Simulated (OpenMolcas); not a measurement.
**Run report: SOF2, single-point calculation (part 1 of 2)**

System: SOF2.
Method: CASSCF/ANO-S-VTZP (OpenMolcas 26.06).

The geometry comes from this level: PBE0-D4/def2-TZVP.

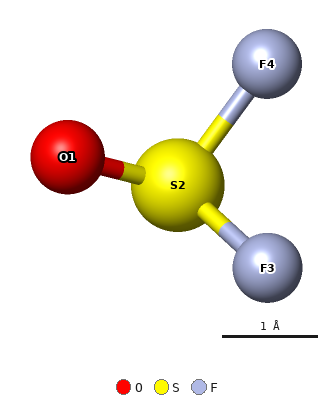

Fig. 1: The input geometry (ball-and-stick view, seen at a tilt; atoms are numbered from 1 in the order of the input). Bond lengths as drawn: F–S 1.59 Å and O–S 1.42 Å.

### Results in brief

- outcome: converged
- total energy: −671.369649 hartree
- CASSCF energy: −671.369649 hartree
- hardware: 1 thread of Arm Neoverse V1, 24 GiB of memory available, shared host
- wall time: 11 s
- peak memory: 0.37 GiB

### Remarks

Also noted for this run: an active orbital turned away from the chosen space.

### Input
```
&GATEWAY
  Coord
  4
  angstrom
  O        0.932400       0.066600      -1.017800
  S       -0.151300      -0.426200      -0.245700
  F       -1.124400       0.804200       0.000400
  F        0.343300      -0.444600       1.263100
  Basis
  ANO-S-MB
  Group
  NoSym

&SEWARD

&RASSCF
  FileOrb
  $CurrDir/step1.ScfOrb
  Spin
  1
  Nactel
  4 0 0
  Inactive
  19
  Ras2
  4
  OrbListing
  Nothing
>>> COPY $Project.RunFile RUNFIL1
>>> COPY $Project.RasOrb INPORB

&GATEWAY
  Coord
  4
  angstrom
  O        0.932400       0.066600      -1.017800
  S       -0.151300      -0.426200      -0.245700
  F       -1.124400       0.804200       0.000400
  F        0.343300      -0.444600       1.263100
  Basis
  ANO-S-VTZP
  Group
  NoSym
  RICD

&SEWARD
>>> COPY $Project.RunFile RUNFIL2

&EXPBAS

&RASSCF
  FileOrb
  $Project.ExpOrb
  Spin
  1
  Nactel
  4 0 0
  Inactive
  19
  Ras2
  4
  OrbListing
  Nothing
  OrbAppear
  Compact
```

Launched with:
```bash
export MOLCAS_MEM=1860
pymolcas step2.input > step2.log
```

### What the program printed
```
--- Start Module: gateway ---

                                              &GATEWAY

                       available to each process: 1.9 GB of memory, 1 thread

++    Symmetry information:
      ---------------------

                    Character Table for C1

                             E
                    a        1  x, y, xy, Rz, z, xz, Ry, yz, Rx, I
--

++    Basis set information:
      ----------------------

      Basis set label: O.ANO-S...2S1P.

      Electronic valence basis set:
      ------------------
      Associated Effective Charge   8.000000 au
      Associated Actual Charge      8.000000 au
      Nuclear Model: Point charge

      Shell  nPrim  nBasis  Cartesian Spherical Contaminant
         s      10       2        X
         p       6       1        X

      Basis set label: S.ANO-S...3S2P.

      Electronic valence basis set:
      ------------------
      Associated Effective Charge  16.000000 au
      Associated Actual Charge     16.000000 au
      Nuclear Model: Point charge

      Shell  nPrim  nBasis  Cartesian Spherical Contaminant
         s      13       3        X
         p      10       2        X

      Basis set label: F.ANO-S...2S1P.

      Electronic valence basis set:
      ------------------
      Associated Effective Charge   9.000000 au
      Associated Actual Charge      9.000000 au
      Nuclear Model: Point charge

      Shell  nPrim  nBasis  Cartesian Spherical Contaminant
         s      10       2        X
         p       6       1        X
--

++    Molecular structure info:
      -------------------------

                    ************************************************
                    **** Cartesian Coordinates / bohr, angstrom ****
                    ************************************************

     Center  Label                x              y              z                     x              y              z
        1      O1               1.761981       0.125856      -1.923363              0.932400       0.066600      -1.017800
        2      S2              -0.285916      -0.805401      -0.464306             -0.151300      -0.426200      -0.245700
        3      F3              -2.124808       1.519718       0.000756             -1.124400       0.804200       0.000400
        4      F4               0.648743      -0.840172       2.386913              0.343300      -0.444600       1.263100

                    ***************************************
                    *    InterNuclear Distances / bohr    *
                    ***************************************

               1 O1            2 S2            3 F3            4 F4
    1 O1       0.000000
    2 S2       2.681411        0.000000
    3 F3       4.555460        3.000664        0.000000
    4 F4       4.555325        3.000707        4.353781        0.000000

                    *******************************************
                    *    InterNuclear Distances / angstrom    *
                    *******************************************

               1 O1            2 S2            3 F3            4 F4
    1 O1       0.000000
    2 S2       1.418942        0.000000
    3 F3       2.410645        1.587883        0.000000
    4 F4       2.410574        1.587906        2.303922        0.000000
--

            Nuclear Potential Energy            193.92951709 au

--- Stop Module: gateway /rc=_RC_ALL_IS_WELL_ ---

--- Start Module: seward ---

                                              &SEWARD

                       available to each process: 1.9 GB of memory, 1 thread

               SEWARD will generate:
                  Multipole Moment integrals up to order  2
                  Kinetic Energy integrals
                  Nuclear Attraction integrals (point charge)
                  One-Electron Hamiltonian integrals
                  Velocity integrals
                  Orbital angular momentum around ( -0.1047  -0.1259  -0.0029 )
                  Velocity quadrupole around ( -0.1047  -0.1259  -0.0029 )
                  Two-Electron Repulsion integrals

                   Integrals are discarded if absolute value <: 1.00E-14
                   Integral cutoff threshold is set to       <: 1.00E-16

            Nuclear Potential Energy            193.92951709 au

      Basis set specifications :
      Symmetry species         a
      Basis functions           24

--- Stop Module: seward /rc=_RC_ALL_IS_WELL_ ---

--- Start Module: rasscf ---

                                              &RASSCF

                       available to each process: 1.9 GB of memory, 1 thread

      Header of the ONEINT file:
      --------------------------

      OrdInt status: non-squared

      Cartesian coordinates in angstrom:
      -----------------------------------------------------
      No.  Label        X            Y            Z
      -----------------------------------------------------
       1   O1         0.93240000   0.06660000  -1.01780000
       2   S2        -0.15130000  -0.42620000  -0.24570000
       3   F3        -1.12440000   0.80420000   0.00040000
       4   F4         0.34330000  -0.44460000   1.26310000
      -----------------------------------------------------
      Nuclear repulsion energy =  193.92951709

++    Wave function specifications:
      -----------------------------

      Number of closed shell electrons          38
      Number of electrons in active shells       4
      Max number of holes in RAS1 space          0
      Max nr of electrons in RAS3 space          0
      Number of inactive orbitals               19
      Number of active orbitals                  4
      Number of secondary orbitals               1
      Spin quantum number                      0.0
      State symmetry                             1
--

++    Orbital specifications:
      -----------------------

      Symmetry species                           1
                                                 a
      Frozen orbitals                            0
      Inactive orbitals                         19
      Active orbitals                            4
      RAS1 orbitals                              0
      RAS2 orbitals                              4
      RAS3 orbitals                              0
      Secondary orbitals                         1
      Deleted orbitals                           0
      Number of basis functions                 24
--

++    CI expansion specifications:
      ----------------------------

      Number of CSFs                            20
      Number of spin combinations               21
      Number of determinants                    36
      Number of root(s) required                 1
      Root chosen for geometry opt.              1
      CI root used                               1

      highest root included in the CI            1
      max. size of the explicit Hamiltonian     20
--

++    Optimization specifications:
      ----------------------------

      RASSCF algorithm: Conventional
      Maximum number of macro iterations       200
      Maximum number of SX iterations          100
      Threshold for RASSCF energy            1.000E-08
      Threshold for max MO rotation          1.000E-01
      Threshold for max BLB element          1.000E-04
      Level shift parameter                  5.000E-01
      Make Quasi-Newton update
--

      The MO-coefficients are taken from the file:
      step1.ScfOrb
      Title: SCF orbitals

      Total molecular charge    0.00

      ************************************************************************************************************************
      *                                            Wave function control section                                             *
      ************************************************************************************************************************

                                         RASSCF iterations: Energy and convergence statistics
                                         ----------------------------------------------------

          iter iter root      energy       change     param      element    value   shift minimum  type update hh:mm:ss
 Nr of preliminary CI iterations:   1
        1   1    8    1  -670.73547432    0.00E+00  -1.93E-01*  19  24 1 -3.46E-02*  0.00   0.00    SX    NO    0:00:00
        2   1    8    1  -670.74612409   -1.06E-02*  8.89E-02   14  22 1 -1.57E-02*  0.00   0.00    SX    NO    0:00:00
        3   1    8    1  -670.75064390   -4.52E-03*  7.85E-02   19  24 1 -1.05E-02*  0.00   0.00    SX    NO    0:00:00
        4   1    9    1  -670.75435530   -3.71E-03*  6.53E-02   12  23 1  7.32E-03*  0.00   0.00    SX    NO    0:00:00
        5   1    8    1  -670.75691543   -2.56E-03*  7.14E-02   12  23 1  5.23E-03*  0.00   2.50    LS   YES    0:00:00
        6   1    7    1  -670.75870760   -1.79E-03*  5.88E-02   14  22 1  6.60E-03*  0.00   1.61    QN   YES    0:00:00
        7   1    7    1  -670.75946673   -7.59E-04* -1.90E-02   19  24 1  6.77E-03*  0.00   1.21    QN   YES    0:00:00
        8   1    7    1  -670.75968607   -2.19E-04* -1.60E-02   19  24 1  5.20E-03*  0.00   1.38    QN   YES    0:00:00
        9   1    6    1  -670.75979326   -1.07E-04* -2.12E-03   11  23 1 -8.66E-04*  0.00   0.99    QN   YES    0:00:00
       10   1    6    1  -670.75979619   -2.93E-06*  1.76E-03   19  24 1  1.61E-03*  0.00   0.99    QN   YES    0:00:00
       11   1    6    1  -670.75979834   -2.15E-06* -1.39E-03   11  24 1  6.74E-04*  0.00   0.71    QN   YES    0:00:00
       12   1    6    1  -670.75980010   -1.76E-06* -1.20E-03   19  24 1  4.31E-04*  0.00   1.40    QN   YES    0:00:00
       13   1    5    1  -670.75980072   -6.18E-07* -6.16E-04   19  24 1  1.45E-04*  0.00   1.20    QN   YES    0:00:00
       14   1    5    1  -670.75980089   -1.71E-07*  7.84E-04   19  24 1  6.79E-05   0.00   1.28    QN   YES    0:00:00
       15   1    5    1  -670.75980097   -8.04E-08*  1.19E-04   19  24 1 -5.46E-05   0.00   0.98    QN   YES    0:00:00
       16   1    4    1  -670.75980098   -8.77E-09  -1.78E-04   21  24 1 -2.16E-05   0.00   2.50    LS   YES    0:00:00
      Convergence after 16 iterations
       17   1    4    1  -670.75980098   -2.95E-10  -1.78E-04   19  24 1  6.33E-05   0.00   2.50    LS   YES    0:00:00

      ************************************************************************************************************************
                                                      Wave function printout:
                       occupation of active orbitals, and spin coupling of open shells (u,d: Spin up or down)
      ************************************************************************************************************************

      Note: transformation to natural orbitals
      has been made, which may change the order of the CSFs.

      printout of CI-coefficients larger than  0.05 for root  1
      energy=    -670.759801
      conf/sym  1111     Coeff  Weight
             1  2200  -0.96962 0.94017
             6  2020   0.07665 0.00587
             8  2002   0.09166 0.00840
            10  udud  -0.16860 0.02843
            12  0220   0.09570 0.00916
            14  0202   0.08148 0.00664

      Natural orbitals and occupation numbers for root  1
      sym 1:   1.937775   1.940727   0.060695   0.060803

      ************************************************************************************************************************
      *                                                    Final results                                                     *
      ************************************************************************************************************************

++    Final optimization conditions:
      ------------------------------

      Average CI energy                            -670.75980098
      RASSCF energy for state  1                   -670.75980098
      Super-CI energy                                -0.00000000
      RASSCF energy change                           -0.00000000
      Max change in MO coefficients              -1.274E-04
      Max non-diagonal density matrix element    -1.781E-04
      Maximum BLB matrix element                  6.330E-05
      (orbital pair  19,  24 in symmetry   1)
      Norm of electronic gradient            8.873E-05
--

      Final state energy(ies):
      ------------------------

::    RASSCF root number  1 Total energy:   -670.75980098
      Von Neumann Entropy (Root   1) =  0.39253

      Mulliken population analysis for root number:  1
      -----------------------------------------------

++    Molecular charges:
      ------------------

      Mulliken charges per centre
      ---------------------------

                O1      S2      F3      F4
      Total    8.6389 14.6308  9.3651  9.3651

      N-E     -0.6389  1.3692 -0.3651 -0.3651

      Total electronic charge=   42.000000

      Total            charge=   -0.000000
--

      Expectation values of various properties for root number:  1
      -----------------------------------------------------------

++    Molecular properties:
      ---------------------

      Charge (e):
                      =   -0.0000
      Dipole Moment (debye):
      Origin of the operator (angstrom)=   -0.0554   -0.0666   -0.0015
                   X= -1.4620E+00               Y= -1.7304E+00               Z= -1.2369E-02           Total=  2.2653E+00
      Quadrupole Moment (debye*angstrom):
      Origin of the operator (angstrom)=   -0.0554   -0.0666   -0.0015
                  XX= -3.2399E+01              XY=  5.3740E-01              XZ=  1.8830E+00              YY= -2.9577E+01
                  YZ=  1.0163E+00              ZZ= -3.2419E+01
      In traceless form (debye*angstrom)
                  XX= -1.4010E+00              XY=  8.0610E-01              XZ=  2.8245E+00              YY=  2.8323E+00
                  YZ=  1.5244E+00              ZZ= -1.4313E+00
--

      LoProp population analysis for root number:  1
      -----------------------------------------------

++    LoProp analysis:
      ----------------

++    Static properties:
      ------------------

      LoProp Charges per center

                   O1       S2       F3       F4
      Nuclear      8.0000  16.0000   9.0000   9.0000
      Electronic  -8.5948 -14.7396  -9.3328  -9.3328

      Total       -0.5948   1.2604  -0.3328  -0.3328
--

      Natural Bond Order analysis for root number:  1
```
